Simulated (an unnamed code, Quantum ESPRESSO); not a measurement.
# Nb2CCl2 MXene, 1 layer: biaxial strain by an ASE script, part 2 of 2

Wanted: deformation of the bands of Nb2CCl2 MXene, 1 layer, driven from Python.

Quantum ESPRESSO 7.5; plane-wave DFT, PBE, GBRV ultrasoft pseudopotentials; geometry by the unnamed code with PAW datasets.

So far: Starting point; Relaxation with the unnamed code.

### Step 3. The script

Under ESM bc1 levels count from the vacuum, or from the mean of the two vacuum levels where the sheet has a dipole, so band edges at unlike strains can be compared.

Level of this step: plane-wave DFT, PBE, GBRV ultrasoft pseudopotentials (Quantum ESPRESSO 7.5).

run.py reads:

```python
import json
import numpy as np
from ase import Atoms
from ase.calculators.espresso import Espresso, EspressoProfile

profile = EspressoProfile(command='mpirun -n 2 pw.x -nk 2', pseudo_dir='../pseudo')
pseudopotentials = {'C': 'c_pbe_v1.2.uspp.F.UPF', 'Cl': 'cl_pbe_v1.4.uspp.F.UPF', 'Nb': 'nb_pbe_v1.uspp.F.UPF'}
system = {'ecutwfc': 40, 'ecutrho': 200, 'occupations': 'smearing', 'smearing': 'fd', 'degauss': 0.002}


def calculator(name, kpts, **extra):
    data = dict(control=dict(tprnfor=True, verbosity='high', disk_io='none'),
                system=system | extra,
                electrons=dict(conv_thr=1e-09, mixing_beta=0.4, mixing_mode='plain',
                               electron_maxstep=100))
    return Espresso(profile=profile, directory=name, pseudopotentials=pseudopotentials, kpts=kpts, input_data=data)


def centre(atoms):
    z = atoms.positions[:, 2]
    atoms.positions[:, 2] -= (z.max() + z.min()) / 2  # ESM wants the slab about z = 0
    return atoms

sheet = Atoms(
    ['Cl', 'Nb', 'C', 'Nb', 'Cl'],
    scaled_positions=[
        [0.3333333333, 0.6666666667, 0.3625143386],
        [0.6666666667, 0.3333333333, 0.4485264663],
        [0.0000000000, 0.0000000000, 0.4999999996],
        [0.3333333333, 0.6666666667, 0.5514735335],
        [0.6666666667, 0.3333333333, 0.6374856621]],
    cell=[
        [3.327961288908, 0.000000000000, 0.000000000000],
        [-1.663980644454, 2.882099019006, 0.000000000000],
        [0.000000000000, 0.000000000000, 20.904632563500]],
    pbc=True)

rows = []
for strain in [-0.03, -0.015, 0.0, 0.015, 0.03]:
    atoms = sheet.copy()
    atoms.set_cell(sheet.cell.array * [[1 + strain], [1 + strain], [1]], scale_atoms=True)
    atoms = centre(atoms)
    atoms.calc = calculator(f's{strain:+.3f}', (12, 12, 1), assume_isolated='esm', esm_bc='bc1', nbnd=26)
    energy = atoms.get_potential_energy()
    levels = np.array([atoms.calc.get_eigenvalues(kpt=i) for i in range(len(atoms.calc.get_ibz_k_points()))])
    top, bottom = levels[:, 21].max(), levels[:, 22].min()
    direct = (levels[:, 22] - levels[:, 21]).min()
    rows.append([strain, energy, top, bottom, direct])
    print(f'strain {strain:+.3f}: E = {energy:.5f} eV, valence top {top:.3f}, conduction bottom {bottom:.3f}, '
          f'gap {bottom - top:.3f}, least direct gap {direct:.3f} eV')

x, energy, top, bottom, direct = np.array(rows).T
area = np.linalg.norm(np.cross(*sheet.cell[:2]))
stiffness = np.polyfit(x, energy, 2)[0] / area * 16.0218  # C11 + C12, heights clamped
print(f'valence and conduction edges move by {np.polyfit(x, top, 1)[0]:.2f} and {np.polyfit(x, bottom, 1)[0]:.2f} eV per unit biaxial strain')
print(f'C11 + C12 with clamped heights: {stiffness:.1f} N/m')
json.dump(dict(rows=rows, stiffness=stiffness), open('result.json', 'w'))
```

The run is started by

```sh
$ OMP_NUM_THREADS=1 python run.py
```

Output:

```text
strain -0.030: E = -4276.25597 eV, valence top -2.803, conduction bottom -4.631, gap -1.828, least direct gap 0.000 eV
strain -0.015: E = -4276.38385 eV, valence top -3.036, conduction bottom -4.670, gap -1.635, least direct gap 0.000 eV
strain +0.000: E = -4276.42252 eV, valence top -3.242, conduction bottom -4.747, gap -1.505, least direct gap 0.000 eV
strain +0.015: E = -4276.38409 eV, valence top -3.442, conduction bottom -4.826, gap -1.384, least direct gap 0.000 eV
strain +0.030: E = -4276.27543 eV, valence top -3.635, conduction bottom -4.906, gap -1.270, least direct gap 0.000 eV
valence and conduction edges move by -13.81 and -4.70 eV per unit biaxial strain
C11 + C12 with clamped heights: 291.8 N/m
```

The input that ASE wrote for the first run, and its log:

```
&CONTROL
   verbosity        = 'high'
   tprnfor          = .true.
   disk_io          = 'none'
   pseudo_dir       = '../pseudo'
/
&SYSTEM
   nbnd             = 26
   ecutwfc          = 40
   ecutrho          = 200
   occupations      = 'smearing'
   degauss          = 0.002
   smearing         = 'fd'
   assume_isolated  = 'esm'
   esm_bc           = 'bc1'
   ntyp             = 3
   nat              = 5
   ibrav            = 0
/
&ELECTRONS
   electron_maxstep = 100
   conv_thr         = 1e-09
   mixing_mode      = 'plain'
   mixing_beta      = 0.4
/
&IONS
/
&CELL
/
&FCP
/
&RISM
/
ATOMIC_SPECIES
Cl 35.45 cl_pbe_v1.4.uspp.F.UPF
Nb 92.90637 nb_pbe_v1.uspp.F.UPF
C 12.011 c_pbe_v1.2.uspp.F.UPF

K_POINTS automatic
12 12 1  0 0 0

CELL_PARAMETERS angstrom
3.22812245024076 0.00000000000000 0.00000000000000
-1.61406122512038 2.79563604843582 0.00000000000000
0.00000000000000 0.00000000000000 20.90463256350000

ATOMIC_POSITIONS angstrom
Cl -0.0000000002 1.8637573657 -2.8740872416  
Nb 1.6140612253 0.9318786827 -1.0760353161  
C 0.0000000000 0.0000000000 -0.0000000157  
Nb -0.0000000002 1.8637573657 1.0760352972  
Cl 1.6140612253 0.9318786827 2.8740872416
```

```text
Program PWSCF v.7.5 starts
[citation notice left out]

     Parallel version (MPI & OpenMP), running on       2 processor cores
     Number of MPI processes:                 2
     Threads/MPI process:                     1

     MPI processes distributed on     1 nodes
[... 1 line left out ...]

Warning: card &CELL ignored
Warning: card &FCP ignored
Warning: card &RISM ignored

     Current dimensions of program PWSCF are:
     Max number of different atomic species (ntypx) = 10
     Max number of k-points (npk) =  40000
     Max angular momentum in pseudopotentials (lmaxx) =  4
     Message from routine setup:
     using ibrav=0 with symmetry is DISCOURAGED, use correct ibrav instead

     K-points division:     npool     =       2
     Subspace diagonalization in iterative solution of the eigenvalue problem:
     a serial algorithm will be used

     G-vector sticks info
     --------------------
     sticks:   dense  smooth     PW     G-vecs:    dense   smooth      PW
     Sum         511     421    121                60891    43623    7373

     Using Slab Decomposition

     bravais-lattice index     =            0
     lattice parameter (alat)  =       6.1003  a.u.
     unit-cell volume          =    1273.1213 (a.u.)^3
     number of atoms/cell      =            5
     number of atomic types    =            3
     number of electrons       =        44.00
     number of Kohn-Sham states=           26
     kinetic-energy cutoff     =      40.0000  Ry
     charge density cutoff     =     200.0000  Ry
     scf convergence threshold =      1.0E-09
     mixing beta               =       0.4000
     number of iterations used =            8  plain     mixing
     Exchange-correlation= SLA  PW   PBE  PBE
                           (   1   4   3   4   0   0   0)

     Effective Screening Medium Method
     =================================
     Boundary Conditions: Vacuum-Slab-Vacuum
     total charge in unit cell        =   0.0000
     grid points for fit at edges     =        4

[... 10 lines left out ...]
     PseudoPot. # 1 for Cl read from file:
     ../pseudo/cl_pbe_v1.4.uspp.F.UPF
     Pseudo is Ultrasoft + core correction, Zval =  7.0
     Generated by new atomic code, or converted to UPF format
     Using radial grid of  909 points,  6 beta functions with:
                l(1) =   0
                l(2) =   0
                l(3) =   1
                l(4) =   1
                l(5) =   2
                l(6) =   2
     Q(r) pseudized with  8 coefficients,  rinner =    1.300   1.300   1.300
                                                       1.300   1.300

     PseudoPot. # 2 for Nb read from file:
     ../pseudo/nb_pbe_v1.uspp.F.UPF
     Pseudo is Ultrasoft + core correction, Zval = 13.0
     Generated by new atomic code, or converted to UPF format
     Using radial grid of  887 points,  6 beta functions with:
                l(1) =   0
[... 944 lines left out ...]

     negative rho (up, down):  3.251E-02 0.000E+00

     Forces acting on atoms (cartesian axes, Ry/au):

     atom    1 type  1   force =     0.00000000    0.00000000   -0.01419529
     atom    2 type  2   force =     0.00000000    0.00000000   -0.02776250
     atom    3 type  3   force =     0.00000000   -0.00000000    0.00000000
     atom    4 type  2   force =     0.00000000    0.00000000    0.02776250
     atom    5 type  1   force =    -0.00000000   -0.00000000    0.01419529
     The non-local contrib.  to forces
     atom    1 type  1   force =     0.00000000    0.00000000    0.23474486
     atom    2 type  2   force =     0.00000000    0.00000000    0.07522936
     atom    3 type  3   force =     0.00000000   -0.00000000    0.00000000
     atom    4 type  2   force =     0.00000000    0.00000000   -0.07522936
     atom    5 type  1   force =     0.00000000    0.00000000   -0.23474486
     The ionic contribution  to forces
     atom    1 type  1   force =     0.00000000   -0.00000000  -99.25640337
     atom    2 type  2   force =    -0.00000000    0.00000000  -82.25867852
     atom    3 type  3   force =    -0.00000000   -0.00000000   -0.00000010
     atom    4 type  2   force =     0.00000000   -0.00000000   82.25867855
     atom    5 type  1   force =    -0.00000000    0.00000000   99.25640344
     The local contribution  to forces
     atom    1 type  1   force =     0.00000000   -0.00000000   99.01219929
     atom    2 type  2   force =    -0.00000002    0.00000001   82.16820701
     atom    3 type  3   force =     0.00000000   -0.00000000    0.00001252
     atom    4 type  2   force =     0.00000002   -0.00000001  -82.16812584
     atom    5 type  1   force =    -0.00000000    0.00000000  -99.01215734
     The core correction contribution to forces
     atom    1 type  1   force =    -0.00000000    0.00000000   -0.00476404
     atom    2 type  2   force =     0.00000000   -0.00000000   -0.01246037
     atom    3 type  3   force =     0.00000000    0.00000000   -0.00000000
     atom    4 type  2   force =    -0.00000000    0.00000000    0.01246034
     atom    5 type  1   force =     0.00000000   -0.00000000    0.00476404
     The Hubbard contrib.    to forces
     atom    1 type  1   force =     0.00000000    0.00000000    0.00000000
     atom    2 type  2   force =     0.00000000    0.00000000    0.00000000
     atom    3 type  3   force =     0.00000000    0.00000000    0.00000000
     atom    4 type  2   force =     0.00000000    0.00000000    0.00000000
     atom    5 type  1   force =     0.00000000    0.00000000    0.00000000
     The SCF correction term to forces
     atom    1 type  1   force =    -0.00000000   -0.00000000    0.00004897
     atom    2 type  2   force =     0.00000000    0.00000000   -0.00001940
     atom    3 type  3   force =    -0.00000000   -0.00000000    0.00000000
     atom    4 type  2   force =    -0.00000000   -0.00000000    0.00001940
     atom    5 type  1   force =     0.00000000    0.00000000   -0.00004897

     Total force =     0.044097     Total SCF correction =     0.000074
     Message from routine punch:
     Nothing written, as per user request (disk_io='none')

[... 1 line left out ...]

[... 1 line left out ...]

[... 1 line left out ...]

[... 3 lines left out ...]

[... 1 line left out ...]

[... 2 lines left out ...]

[... 1 line left out ...]

[... 1 line left out ...]

=------------------------------------------------------------------------------=
   JOB DONE.
=------------------------------------------------------------------------------=
```

Numbers from this step:

```
biaxial stiffness : 291.8 N/m
```

Band edge from the vacuum level against biaxial strain:

| biaxial strain (%) | valence top (eV) | conduction bottom (eV) |
| --- | --- | --- |
| -3.00 | -2.80 | -4.63 |
| -1.50 | -3.04 | -4.67 |
| 0.00 | -3.24 | -4.75 |
| 1.50 | -3.44 | -4.83 |
| 3.00 | -3.64 | -4.91 |

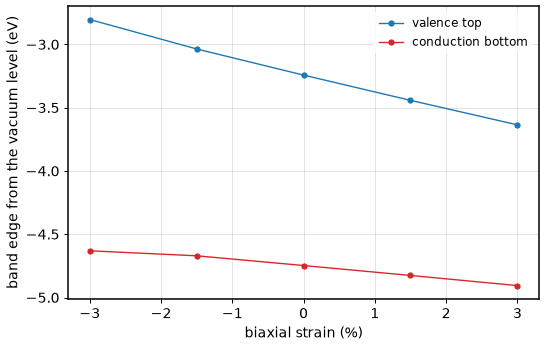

Band edge from the vacuum level against biaxial strain.

Gap against biaxial strain:

| biaxial strain (%) | on the mesh (eV) | least direct (eV) |
| --- | --- | --- |
| -3.00 | -1.83 | 0 |
| -1.50 | -1.63 | 0 |
| 0.00 | -1.50 | 0 |
| 1.50 | -1.38 | 0 |
| 3.00 | -1.27 | 0 |

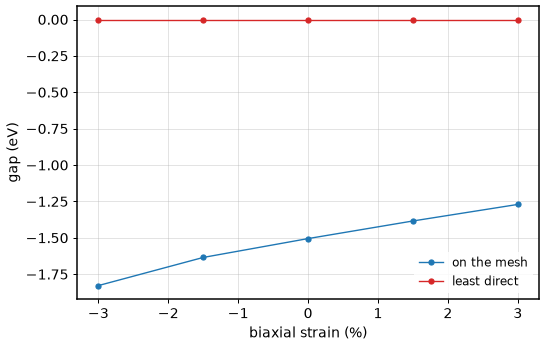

Gap, plotted against biaxial strain.

Energy over the lowest against biaxial strain:

| biaxial strain (%) | energy over the lowest (meV) |
| --- | --- |
| -3.00 | 167 |
| -1.50 | 38.7 |
| 0.00 | 0 |
| 1.50 | 38.4 |
| 3.00 | 147 |

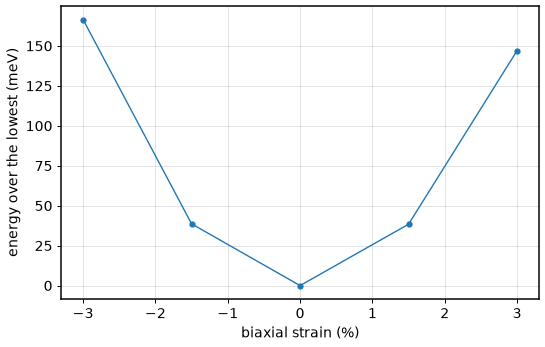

Energy over the lowest against biaxial strain.

### Step 4. The script: vdW-DF-cx, GBRV ultrasoft

Level of this step: plane-wave DFT, vdW-DF-cx, GBRV ultrasoft pseudopotentials made under PBE (Quantum ESPRESSO 7.5). input_dft overrides the functional of the files.

run.py, as its differences from the input of step 3:

```diff
@@ -7,3 +7,3 @@
 pseudopotentials = {'C': 'c_pbe_v1.2.uspp.F.UPF', 'Cl': 'cl_pbe_v1.4.uspp.F.UPF', 'Nb': 'nb_pbe_v1.uspp.F.UPF'}
-system = {'ecutwfc': 40, 'ecutrho': 200, 'occupations': 'smearing', 'smearing': 'fd', 'degauss': 0.002}
+system = {'ecutwfc': 40, 'ecutrho': 200, 'input_dft': 'vdw-df-cx', 'occupations': 'smearing', 'smearing': 'fd', 'degauss': 0.002}
```

The run is started by

```sh
$ OMP_NUM_THREADS=1 python run.py
```

Output:

```text
strain -0.030: E = -4275.17127 eV, valence top -2.930, conduction bottom -4.763, gap -1.833, least direct gap 0.000 eV
strain -0.015: E = -4275.23951 eV, valence top -3.161, conduction bottom -4.790, gap -1.630, least direct gap 0.000 eV
strain +0.000: E = -4275.22015 eV, valence top -3.364, conduction bottom -4.864, gap -1.500, least direct gap 0.000 eV
strain +0.015: E = -4275.12560 eV, valence top -3.558, conduction bottom -4.938, gap -1.379, least direct gap 0.000 eV
strain +0.030: E = -4274.96199 eV, valence top -3.749, conduction bottom -5.014, gap -1.266, least direct gap 0.000 eV
valence and conduction edges move by -13.57 and -4.34 eV per unit biaxial strain
C11 + C12 with clamped heights: 285.8 N/m
```

Numbers from this step:

- biaxial stiffness: 285.8 N/m

The band edge from the vacuum level by biaxial strain:

| biaxial strain (%) | valence top (eV) | conduction bottom (eV) |
| --- | --- | --- |
| -3.00 | -2.93 | -4.76 |
| -1.50 | -3.16 | -4.79 |
| 0.00 | -3.36 | -4.86 |
| 1.50 | -3.56 | -4.94 |
| 3.00 | -3.75 | -5.01 |

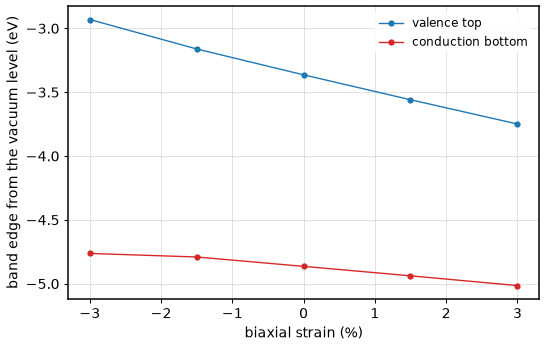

Band edge from the vacuum level against biaxial strain.

The gap by biaxial strain:

| biaxial strain (%) | on the mesh (eV) | least direct (eV) |
| --- | --- | --- |
| -3.00 | -1.83 | 0 |
| -1.50 | -1.63 | 0 |
| 0.00 | -1.50 | 0 |
| 1.50 | -1.38 | 0 |
| 3.00 | -1.27 | 0 |

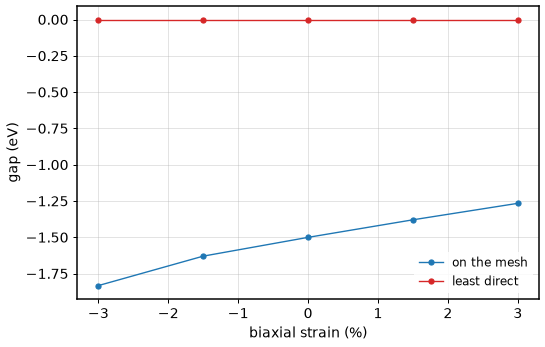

Gap against biaxial strain.

The energy over the lowest by biaxial strain:

| biaxial strain (%) | energy over the lowest (meV) |
| --- | --- |
| -3.00 | 68.2 |
| -1.50 | 0 |
| 0.00 | 19.4 |
| 1.50 | 114 |
| 3.00 | 278 |

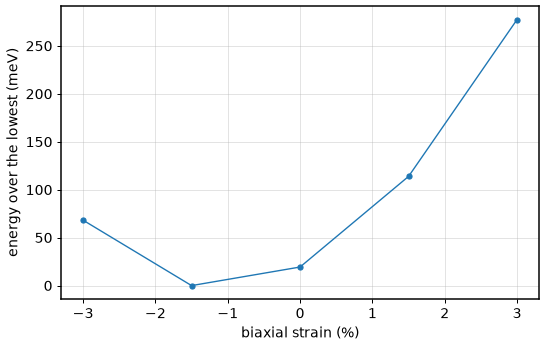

Energy over the lowest against biaxial strain.

### Step 5. Running the series, with ecutwcf = 40

One more run, with a changed input.

Level of this step: plane-wave DFT, PBE, GBRV ultrasoft pseudopotentials (Quantum ESPRESSO 7.5).

run.py, as its differences from the input of step 3:

```diff
@@ -7,3 +7,3 @@
 pseudopotentials = {'C': 'c_pbe_v1.2.uspp.F.UPF', 'Cl': 'cl_pbe_v1.4.uspp.F.UPF', 'Nb': 'nb_pbe_v1.uspp.F.UPF'}
-system = {'ecutwfc': 40, 'ecutrho': 200, 'occupations': 'smearing', 'smearing': 'fd', 'degauss': 0.002}
+system = {'ecutwfc': 40, 'ecutrho': 200, 'occupations': 'smearing', 'smearing': 'fd', 'degauss': 0.002, 'ecutwcf': 40}
 
@@ -14,3 +14,3 @@
                 electrons=dict(conv_thr=1e-09, mixing_beta=0.4, mixing_mode='plain',
-                               electron_maxstep=100))
+                               electron_maxstep=60))
     return Espresso(profile=profile, directory=name, pseudopotentials=pseudopotentials, kpts=kpts, input_data=data)
@@ -38,3 +38,3 @@
 rows = []
-for strain in [-0.03, -0.015, 0.0, 0.015, 0.03]:
+for strain in [-0.03, -0.015, 0.0]:
     atoms = sheet.copy()
```

The run is started by

```sh
$ OMP_NUM_THREADS=1 python run.py
```

Output:

```text
subprocess.CalledProcessError: the calculator's command failed
```

The input that ASE wrote for the run that failed, and its log:

```
&CONTROL
   verbosity        = 'high'
   tprnfor          = .true.
   disk_io          = 'none'
   pseudo_dir       = '../pseudo'
/
&SYSTEM
   nbnd             = 26
   ecutwfc          = 40
   ecutrho          = 200
   occupations      = 'smearing'
   degauss          = 0.002
   smearing         = 'fd'
   assume_isolated  = 'esm'
   esm_bc           = 'bc1'
   ecutwcf          = 40
   ntyp             = 3
   nat              = 5
   ibrav            = 0
/
&ELECTRONS
   electron_maxstep = 60
   conv_thr         = 1e-09
   mixing_mode      = 'plain'
   mixing_beta      = 0.4
/
&IONS
/
&CELL
/
&FCP
/
&RISM
/
ATOMIC_SPECIES
Cl 35.45 cl_pbe_v1.4.uspp.F.UPF
Nb 92.90637 nb_pbe_v1.uspp.F.UPF
C 12.011 c_pbe_v1.2.uspp.F.UPF

K_POINTS automatic
12 12 1  0 0 0

CELL_PARAMETERS angstrom
3.22812245024076 0.00000000000000 0.00000000000000
-1.61406122512038 2.79563604843582 0.00000000000000
0.00000000000000 0.00000000000000 20.90463256350000

ATOMIC_POSITIONS angstrom
Cl -0.0000000002 1.8637573657 -2.8740872416  
Nb 1.6140612253 0.9318786827 -1.0760353161  
C 0.0000000000 0.0000000000 -0.0000000157  
Nb -0.0000000002 1.8637573657 1.0760352972  
Cl 1.6140612253 0.9318786827 2.8740872416
```

```text
Program PWSCF v.7.5 starts
[citation notice left out]

     Parallel version (MPI & OpenMP), running on       2 processor cores
     Number of MPI processes:                 2
     Threads/MPI process:                     1

     MPI processes distributed on     1 nodes
[... 1 line left out ...]

 %%%%%%%%%%%%%%%%%%%%%%%%%%%%%%%%%%%%%%%%%%%%%%%%%%%%%%%%%%%%%%%%%%%%%%%%%%%%%%
     Error in routine  read_namelists (1):
      bad line in namelist &system: "   ecutwcf          = 40" (error could be in the previous line)
 %%%%%%%%%%%%%%%%%%%%%%%%%%%%%%%%%%%%%%%%%%%%%%%%%%%%%%%%%%%%%%%%%%%%%%%%%%%%%%

     stopping ...
```

The input was rejected at the start.

A key was misspelt on purpose.

The namelist reader stops at a key that the namelist doesn't hold; the line has to be put right or, where the proper key already stands in the input, deleted.

### Step 6. The arithmetic

Under equal strain ε in the plane, E = A (C11 + C12) ε². From the points at ±1.5 %: d²E/dε² = (38.66 + 38.43 − 2 × 0.00) meV / 0.015² = 343 eV, and 343/(2 × 9.592 Å²) × 16.02 = 286 N/m.

### Step 7. What came out

```yaml
c11_c12_heights_clamped_pbe_gbrv_ultrasoft: 292 N/m
c11_c12_heights_clamped_vdw_df_cx_gbrv_ultrasoft_made_under_pbe: 286 N/m
```

The sheet's biaxial stiffness comes to 292 N/m (PBE, GBRV ultrasoft). The bands overlap at every strain: the sheet is a metal, and edges by band count are no gaps. Heights are clamped under strain, which makes a sheet with several atomic planes too stiff. Zero strain is the PBE cell; under vdW-DF-cx the energy is lowest near -1.0 %, so its stiffness is taken away from its own minimum. Semilocal gaps are too small. Spin-orbit coupling is left out; depending on the atoms that carry the levels of interest, it can split and shift them by tens to hundreds of meV.

[Logs are printed without paths, hosts, clocks, repeated set-up lines and the standing remarks that a program may print on its own settings, such as how far it seeks lower states.]

[Hosts, paths, dates, database ids (printed as entryN), source tags and the programs' standing remarks are cut or masked in the printed files.]

[Maps of the electrostatic potential energy from the unnamed code leave out the sawtooth potential of an applied field or a dipole correction, so their vacuum need not be flat; planar profiles and work functions include it.]
